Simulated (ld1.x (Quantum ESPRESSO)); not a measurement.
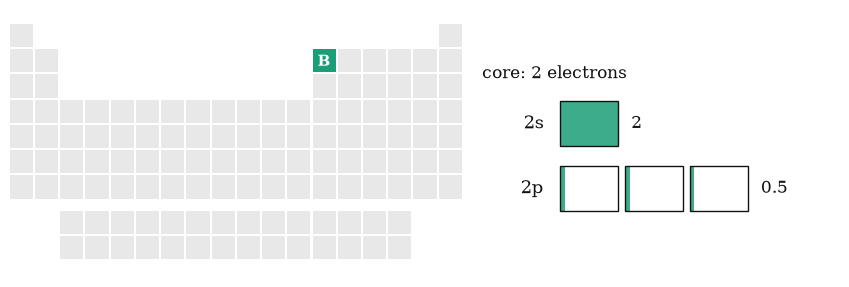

**Figure 1.** Left, the place of boron in the periodic table; right, the valence shells of the reference configuration: a box for each of the 2l + 1 orbitals, shaded by the share of the shell that is filled, with the electron count at the right.

**B: pseudopotential generation**

System: boron (B, Z = 5), core [He], reference valence 2s2 2p0.5 (an ion of charge +0.5), valence charge 3.
Method: ultrasoft potential, BLYP, fully relativistic, made with ld1.x (Quantum ESPRESSO) 7.5.

**Input**
```
 &input
   title='B', zed=5., rel=2, dft='BLYP', iswitch=3,
   config='[He] 2s2 2p0.5', rel_dist='average',
   nld=3, rlderiv=2.55, eminld=-3.0, emaxld=5.0, deld=0.02
 /
 &inputp
   pseudotype=3, tm=.true., lloc=-1, rcloc=2.10,
   nlcc=.true., new_core_ps=.true.,
   file_pseudopw='B.UPF', file_wfcaegen='ae.wfc', file_wfcncgen='nc.wfc', file_beta='beta', file_chi='chi', file_wfcusgen='us.wfc'
 /
4
2S  1  0   2.00   0.00  0.90  1.05  0.0
2S  1  0   0.00   3.95  0.90  1.05  0.0
2P  2  1   0.50   0.00  2.10  2.35  0.0
2P  2  1   0.00   4.45  2.10  2.35  0.0
 &test
   configts(1)='2s2 2p0.5'
 /
```

Command:
```bash
ld1.x < B.in > B.out
```

**Log**
```
     Program LD1 v.7.5
     --------------------------- All-electron run ----------------------------

     B
     dirac relativistic calculation

     atomic number is  5.00
     dft =BLYP   lsd =0 sic =0 latt =0  beta=0.20 tr2=1.0E-14
     Exchange-correlation= BLYP
                           (   1   3   1   3   0   0   0)
     mesh =1059 r(mesh) = 101.04461 a.u. xmin = -7.00 dx = 0.01250
     1 Ry =  13.60569312 eV, c = 137.03599908

     n l j   nl                  e(Ry)          e(Ha)          e(eV)
     Spin orbit split results
     1 0 0.5 1S 1( 2.00)       -13.7389        -6.8694      -186.9269
     2 0 0.5 2S 1( 2.00)        -1.0289        -0.5144       -13.9986
     2 1 0.5 2P 1( 0.17)        -0.5910        -0.2955        -8.0412
     2 1 1.5 2P 1( 0.33)        -0.5907        -0.2954        -8.0370
     Averaged results
     1 0     1S 1( 2.00)       -13.7389        -6.8694      -186.9269
     2 0     2S 1( 2.00)        -1.0289        -0.5144       -13.9986
     2 1     2P 1( 0.50)        -0.5908        -0.2954        -8.0384

     final scf error:  3.3E-15 reached in  21 iterations

     Etot =     -49.079770 Ry,     -24.539885 Ha,    -667.764287 eV

     Ekin =      48.947231 Ry,      24.473615 Ha,     665.961001 eV
     Encl =    -111.860940 Ry,     -55.930470 Ha,   -1521.945620 eV
     Eh   =      21.288839 Ry,      10.644419 Ha,     289.649409 eV
     Exc  =      -7.454900 Ry,      -3.727450 Ha,    -101.429078 eV

     normalization and overlap integrals

     s(1S/1S) =  1.000000  <r> =   0.3294  <r2> =    0.1474  r(max) =   0.2103
     s(2S/2S) =  1.000000  <r> =   1.8653  <r2> =    4.1686  r(max) =   1.4778
     s(2P/2P) =  1.000000  <r> =   2.0301  <r2> =    5.2200  r(max) =   1.4595
     s(2P/2P) =  1.000000  <r> =   2.0309  <r2> =    5.2238  r(max) =   1.4595

     ------------------------ End of All-electron run ------------------------

     --------------------- Generating US pseudopotential ---------------------

      Generating local potential from pseudized AE potential:
      Matching radius rcloc =   2.1000

      Local pseudo, rcloc= 2.097 Estimated cut-off energy=     5.33 Ry

      Computing core charge for nlcc:

       r > 0.70 : true rho core
      Core charge pseudized with two Bessel functions
      Integrated core pseudo-charge :   0.98

     Fully relativistic calculation: |psi|^2

     Wfc 2S LC norm =  0.99996908 SC norm =  0.00002953 missing  0.00000139

     Wfc 2P LC norm =  0.99997653 SC norm =  0.00002329 missing  0.00000018

     Wfc 2P LC norm =  0.99997654 SC norm =  0.00002087 missing  0.00000259

      Wfc   2S  rcut= 0.896  Using Troullier-Martins method
      Wfc-us  2S rcutus= 1.041  Estimated cut-off energy=   110.33 Ry

      Wfc   2S  rcut= 0.896  Using Troullier-Martins method
      Wfc-us  2S rcutus= 1.041  Estimated cut-off energy=    44.92 Ry

      Wfc   2P  rcut= 2.097  Using Troullier-Martins method
      Wfc-us  2P rcutus= 2.376  Estimated cut-off energy=    13.90 Ry

      Wfc   2P  rcut= 2.097  Using Troullier-Martins method
      Wfc-us  2P rcutus= 2.376  Estimated cut-off energy=    13.90 Ry

      Wfc   2P  rcut= 2.097  Using Troullier-Martins method
      Wfc-us  2P rcutus= 2.376  Estimated cut-off energy=    17.25 Ry

      Wfc   2P  rcut= 2.097  Using Troullier-Martins method
      Wfc-us  2P rcutus= 2.376  Estimated cut-off energy=    17.25 Ry

       Warning: n=1, l=0 expected 0 nodes, found 1
       Setting wfc to zero for this iteration
       (This warning will only be printed once per wavefunction)

       Zero norm: self consistency problem; state:  1 (l=  0, j=0.5)

     ------------------- End of pseudopotential generation -------------------

     --------------------------- All-electron run ----------------------------

     B
     dirac relativistic calculation

     atomic number is  5.00
     dft =BLYP   lsd =0 sic =0 latt =0  beta=0.20 tr2=1.0E-14
     Exchange-correlation= BLYP
                           (   1   3   1   3   0   0   0)
     mesh =1059 r(mesh) = 101.04461 a.u. xmin = -7.00 dx = 0.01250
     1 Ry =  13.60569312 eV, c = 137.03599908

     n l j   nl                  e(Ry)          e(Ha)          e(eV)
     Spin orbit split results
     1 0 0.5 1S 1( 2.00)       -13.7389        -6.8694      -186.9269
     2 0 0.5 2S 1( 2.00)        -1.0289        -0.5144       -13.9986
     2 1 0.5 2P 1( 0.17)        -0.5910        -0.2955        -8.0412
     2 1 1.5 2P 1( 0.33)        -0.5907        -0.2954        -8.0370
     Averaged results
     1 0     1S 1( 2.00)       -13.7389        -6.8694      -186.9269
     2 0     2S 1( 2.00)        -1.0289        -0.5144       -13.9986
     2 1     2P 1( 0.50)        -0.5908        -0.2954        -8.0384

     final scf error:  3.3E-15 reached in  21 iterations

     Etot =     -49.079770 Ry,     -24.539885 Ha,    -667.764287 eV

     Ekin =      48.947231 Ry,      24.473615 Ha,     665.961001 eV
     Encl =    -111.860940 Ry,     -55.930470 Ha,   -1521.945620 eV
     Eh   =      21.288839 Ry,      10.644419 Ha,     289.649409 eV
     Exc  =      -7.454900 Ry,      -3.727450 Ha,    -101.429078 eV

     normalization and overlap integrals

     s(1S/1S) =  1.000000  <r> =   0.3294  <r2> =    0.1474  r(max) =   0.2103
     s(2S/2S) =  1.000000  <r> =   1.8653  <r2> =    4.1686  r(max) =   1.4778
     s(2P/2P) =  1.000000  <r> =   2.0301  <r2> =    5.2200  r(max) =   1.4595
     s(2P/2P) =  1.000000  <r> =   2.0309  <r2> =    5.2238  r(max) =   1.4595

     ------------------------ End of All-electron run ------------------------

     Computing logarithmic derivative in   2.54551
       Zero norm: self consistency problem; state:  1 (l=  0, j=0.5)
       Zero norm: self consistency problem; state:  1 (l=  0, j=0.5)
       Zero norm: self consistency problem; state:  1 (l=  0, j=0.5)

       Warning: n=2, l=1 expected 0 nodes, found 1
       Setting wfc to zero for this iteration
       (This warning will only be printed once per wavefunction)

       Zero norm: self consistency problem; state:  2 (l=  1, j=0.5)
       Zero norm: self consistency problem; state:  3 (l=  1, j=1.5)
       Zero norm: self consistency problem; state:  1 (l=  0, j=0.5)
       Zero norm: self consistency problem; state:  2 (l=  1, j=0.5)
       Zero norm: self consistency problem; state:  3 (l=  1, j=1.5)
       Zero norm: self consistency problem; state:  1 (l=  0, j=0.5)
       Zero norm: self consistency problem; state:  2 (l=  1, j=0.5)
       Zero norm: self consistency problem; state:  3 (l=  1, j=1.5)
       Zero norm: self consistency problem; state:  1 (l=  0, j=0.5)
       Zero norm: self consistency problem; state:  2 (l=  1, j=0.5)
       Zero norm: self consistency problem; state:  3 (l=  1, j=1.5)

 %%%%%%%%%%%%%%%%%%%%%%%%%%%%%%%%%%%%%%%%%%%%%%%%%%%%%%%%%%%%%%%%%%%%%%%%%%%%%%
     Error in routine run_pseudo (1):
     Errors in PS-KS equation
 %%%%%%%%%%%%%%%%%%%%%%%%%%%%%%%%%%%%%%%%%%%%%%%%%%%%%%%%%%%%%%%%%%%%%%%%%%%%%%

     stopping ...
```

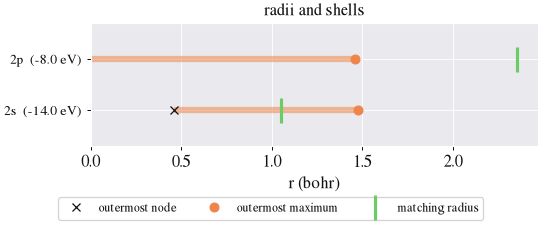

**Figure 2.** Outer shells of the all-electron reference atom: each bar runs from the outermost node (or the nucleus) to the outermost maximum of u(r); the tick is the radius chosen for the pseudo-wave. Shells without a tick have no pseudo-wave of their own. Levels, nodes and maxima are from ld1.x, scalar-relativistic.

- Radii against the shells: 2s: 1.05 bohr, between node and maximum; 2p: 2.35 bohr, outside the maximum.

**Outcome**

```
quantity                      value
 outcome        ended with an error
hardware  1 CPU thread, shared host
```

**What went wrong**

The generator stopped with the message “run_pseudo: Errors in PS-KS equation”. In words: the pseudo-atom solver did not find the valence states with the expected number of nodes, which is the usual sign of a ghost state.

Time and hardware: the run behind this lasted 0.33 s of wall time on one thread (processor not recorded).
